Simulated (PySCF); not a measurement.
**NMR shielding calculation of C$_{6}$H$_{8}$Si**

C$_{6}$H$_{8}$Si, SMILES C#C[SiH]1CC=CC1, computed with GIAO PBE0/pcSseg-1 NMR shielding, non-relativistic, gas phase (PySCF 2.14.0).

The geometry comes from this level: PBE0-D3(BJ)/def2-SVP. It belongs to a series of runs on one base structure; here: H on Si replaced by ethynyl. Figures and captions count atoms from 1; the log counts them from 0 in places.

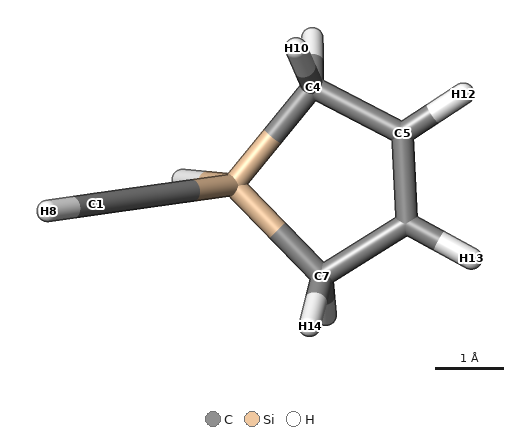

*The input geometry (stick view, seen at a tilt; atoms are numbered from 1 in the order of the input).*

Bond lengths as drawn: C–C 1.22 to 1.51 Å, C–H 1.08 to 1.10 Å, C–Si 1.84 to 1.90 Å and H–Si 1.49 Å.

Results in brief

```tsv
quantity	value
outcome	converged
total energy	−522.428110 hartree
HOMO	−7.13 eV
LUMO	−0.02 eV
dipole moment	0.32 D
isotropic shielding, C	43.9 to 165.3 ppm
isotropic shielding, Si	380.4 ppm
isotropic shielding, H	25.2 to 29.6 ppm
hardware	1 CPU thread, shared host
wall time	27 s
peak memory	0.75 GiB
```

Input
```
{"job": {"kind": "nmr", "xc": "PBE0", "basis": "pcSseg-1"}, "charge": 0, "multiplicity": 1}
C      3.291592    -0.653293    -0.173102
C      2.135817    -0.413274    -0.471475
Si     0.386025    -0.051634    -0.903675
C     -0.826852    -1.275346    -0.106953
C     -1.639637    -0.381954     0.793637
C     -1.378376     0.932966     0.832122
C     -0.275252     1.496305    -0.025707
H      4.313796    -0.862858     0.088418
H      0.288940     0.011687    -2.391951
H     -0.308371    -2.067278     0.459971
H     -1.459380    -1.792028    -0.849279
H     -2.435465    -0.813552     1.411217
H     -1.956069     1.601068     1.480934
H      0.499998     1.996068     0.579896
H     -0.652513     2.257194    -0.730620
```

The first line tells a small driver script what to run in PySCF; the rest is the geometry in Å.

Run as:
```bash
OMP_NUM_THREADS=1 python <driver script> task.json out
```

Log
```
coarse grid: 13104 points
cycle   1  E = -522.3235580318  dE =  7.547e-01  |g| = 4.764e-01  |ddm| = 3.612e+00
cycle   2  E = -522.3091346567  dE =  1.442e-02  |g| = 5.309e-01  |ddm| = 9.684e-01
cycle   3  E = -522.3795005292  dE = -7.037e-02  |g| = 1.385e-01  |ddm| = 5.188e-01
cycle   4  E = -522.3838521995  dE = -4.352e-03  |g| = 4.855e-02  |ddm| = 1.189e-01
cycle   5  E = -522.3844294017  dE = -5.772e-04  |g| = 1.182e-02  |ddm| = 4.370e-02
cycle   6  E = -522.3844647752  dE = -3.537e-05  |g| = 2.490e-03  |ddm| = 1.431e-02
cycle   7  E = -522.3844665295  dE = -1.754e-06  |g| = 3.056e-04  |ddm| = 2.931e-03
final grid: 122152 points
cycle   8  E = -522.4280980168  dE = -2.318e-05  |g| = 6.703e-03  |ddm| = 2.759e-02
cycle   9  E = -522.4280940787  dE =  3.938e-06  |g| = 7.795e-03  |ddm| = 1.315e-02
cycle  10  E = -522.4281102945  dE = -1.622e-05  |g| = 5.325e-04  |ddm| = 7.144e-03
cycle  11  E = -522.4281103597  dE = -6.519e-08  |g| = 2.016e-04  |ddm| = 7.392e-04
cycle  12  E = -522.4281103678  dE = -8.115e-09  |g| = 1.072e-04  |ddm| = 2.305e-04
cycle  13  E = -522.4281103706  dE = -2.807e-09  |g| = 2.719e-05  |ddm| = 8.783e-05
cycle  14  E = -522.4281103708  dE = -1.728e-10  |g| = 5.704e-06  |ddm| = 2.462e-05
```

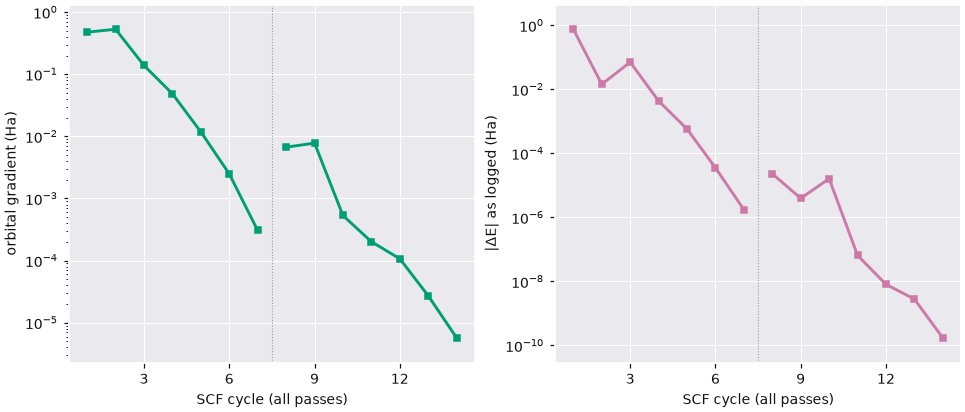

*Convergence of the self-consistent field: orbital gradient and size of the energy change against the SCF cycle. The dotted line marks the change from a coarse to the final integration grid.*

The first 7 cycles use a coarse grid, the final grid takes over at cycle 8, and the field converges after 14 cycles in all.

```
converged SCF energy = -522.4281103708

GIAO shielding tensors (ppm)
atom      isotropic    diamagn.    paramagn.     s11        s22        s33       span
  0 C       79.691     261.218    -181.527     -1.968     -1.816    242.855    244.823
  1 C       95.409     258.090    -162.681     -3.970     -1.477    291.673    295.643
  2 Si     380.357     880.092    -499.735    331.456    382.205    427.411     95.955
  3 C      165.278     253.985     -88.706    153.851    157.114    184.870     31.019
  4 C       43.924     254.933    -211.009    -68.193     61.910    138.056    206.250
  5 C       43.913     254.942    -211.030    -68.211     61.901    138.049    206.260
  6 C      165.251     253.981     -88.730    153.818    157.058    184.877     31.060
  7 H       28.885      31.768      -2.883     23.971     24.077     38.606     14.635
  8 H       26.610      27.403      -0.793     23.395     24.478     31.958      8.562
  9 H       29.535      30.416      -0.881     25.353     27.542     35.712     10.359
 10 H       29.565      29.361       0.205     25.265     26.973     36.459     11.194
 11 H       25.218      29.773      -4.555     22.893     25.545     27.216      4.323
 12 H       25.215      29.777      -4.561     22.894     25.545     27.206      4.312
 13 H       29.534      30.420      -0.886     25.355     27.537     35.711     10.356
 14 H       29.565      29.365       0.200     25.265     26.974     36.455     11.190
```

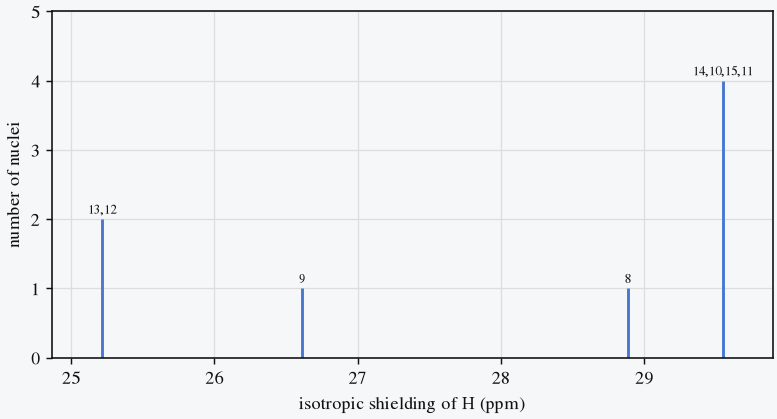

*Isotropic shieldings of the hydrogen nuclei in this fixed geometry, labelled by atom number; shielding grows to the right, so chemical shift grows to the left.*

The least shielded is H13 (25.2 ppm), the most shielded H11 (29.6 ppm).

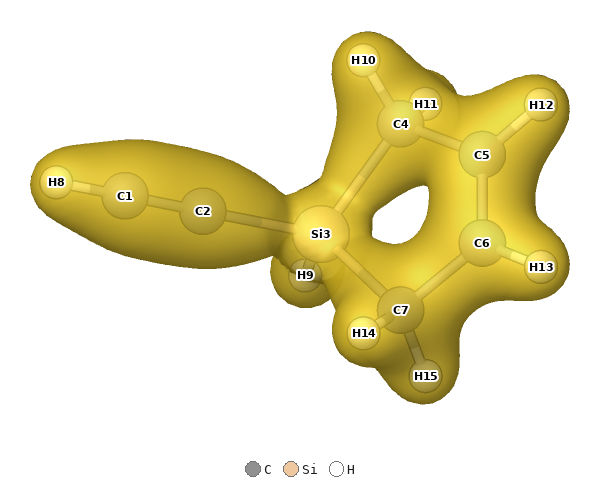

*Isosurface of the electron density at 0.5 e/Å³ (yellow), seen at a tilt.*

At this value the surface is in one piece. On the grid the lowest density along these lines, outside the cores, is 2.7 e/Å³ (C–C, 1.22 Å), 0.79 e/Å³ (C–Si, 1.84 Å), 1.9 e/Å³ (C–H, 1.08 Å) and 2.3 e/Å³ (C–C, 1.34 Å).

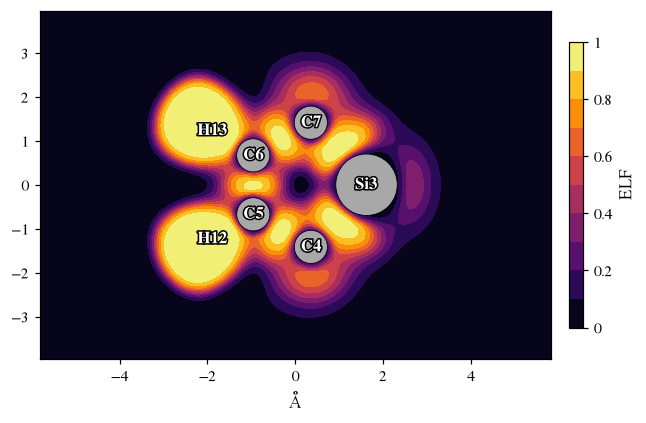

*Electron localisation function on the plane of atoms C4, C5 and C6. Grey discs, where drawn, cover atomic cores.*

The section cuts through Si, C and H sites. C–C (1.34 Å): the ELF peaks at about 0.95 between the atoms; a double or triple bond.

Hardware used: one thread of Arm Neoverse V2. The machine was shared with other jobs.
